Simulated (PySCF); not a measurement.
# GeO (SMILES [O]=[Ge]): wB97X/cc-pVTZ

Aim: the vertical ionisation energy of GeO at wB97X/cc-pVTZ, from 2 runs. Input form: a Python script.

Program for the calculation: PySCF 2.14.0.

9 further runs of the same task are left out: 4 that didn't finish, 5 set aside as unsound or not needed.

**1. Starting point**

GeO: 2 atoms, total charge 0, spin state singlet. SMILES: `[O]=[Ge]`. Geometry: a GFN2-xTB relaxation, a rough one for these elements and not checked as a minimum.

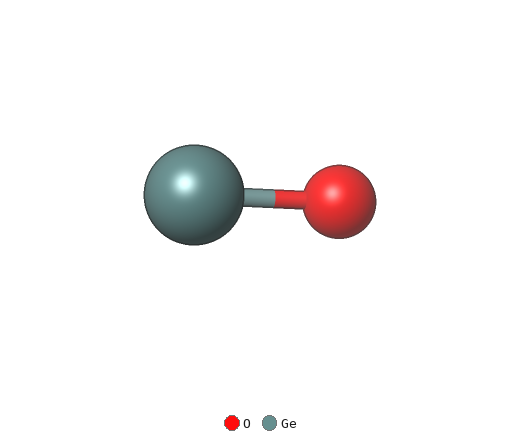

The structure, seen from a chosen angle (oxygen red, germanium teal).

**2. A single-point energy at wB97X/cc-pVTZ**

Input file calc.py:

```python
from pyscf import gto, dft

mol = gto.M(
    atom='''
O    0.000000   0.000000   0.000000
Ge   0.000000   0.000000   1.576490
''',
    max_memory=1860,
    verbose=3,
    basis='cc-pvtz',
)

calc0 = dft.RKS(mol)
calc0.xc = 'wb97x'
calc0.conv_tol = 1e-10
calc0.grids.level = 5
calc0.kernel()
if not calc0.converged:
    calc0 = calc0.newton().run(calc0.mo_coeff, calc0.mo_occ)

e_tot = calc0.e_tot
print('E = %.10f Eh' % e_tot)
```

On the command line:

```bash
$ OMP_NUM_THREADS=1 python calc.py
```

Standard output:

```text
converged SCF energy = -2152.31665938371
E = -2152.3166593837 Eh
```

Wall time 13 s (1 thread of Arm Neoverse V2, shared host); peak memory 0.34 GiB.

**3. The doublet cation at the same level**

Input file run.py:

```python
from pyscf import gto, dft

system = gto.M(
    atom='''
O      0.000000     0.000000     0.000000
Ge     0.000000     0.000000     1.576490
''',
    basis='cc-pvtz',
    verbose=3,
    spin=1,
    max_memory=1860,
    charge=1,
)

myscf = dft.UKS(system, xc='wb97x')
myscf.grids.level = 5
myscf.conv_tol = 1e-10
myscf.kernel()
if not myscf.converged:
    myscf = myscf.newton().run(myscf.mo_coeff, myscf.mo_occ)

e_tot = myscf.e_tot
print('Final energy', e_tot)
```

On the command line:

```bash
$ OMP_NUM_THREADS=1 python run.py
```

Standard output:

```text
converged SCF energy = -2151.90648587439  <S^2> = 0.76138849  2S+1 = 2.0113563
Final energy -2151.9064858743873
```

Wall time 20 s (1 thread of Arm Neoverse V2, shared host); peak memory 0.35 GiB.

**4. What came out**

Level: wB97X/cc-pVTZ.

```
                                          quantity           value
                         singlet GeO: total energy  -2152.31666 Eh
                        singlet GeO: dipole moment          3.17 D
                          singlet GeO: HOMO energy       -10.83 eV
                          singlet GeO: LUMO energy         0.18 eV
                        singlet GeO: HOMO–LUMO gap        11.01 eV
                      doublet cation: total energy  -2151.90649 Eh
doublet cation: HOMO energy (highest over α and β)       -19.96 eV
 doublet cation: LUMO energy (lowest over α and β)       -11.51 eV
                              doublet cation: ⟨S²⟩           0.761
vertical ionisation energy (to the doublet cation)       11.161 eV
```

Removing an electron at fixed nuclei costs 11.16 eV (257 kcal/mol). The negative HOMO energy of the first species, 10.83 eV, lies 0.33 eV below that difference.
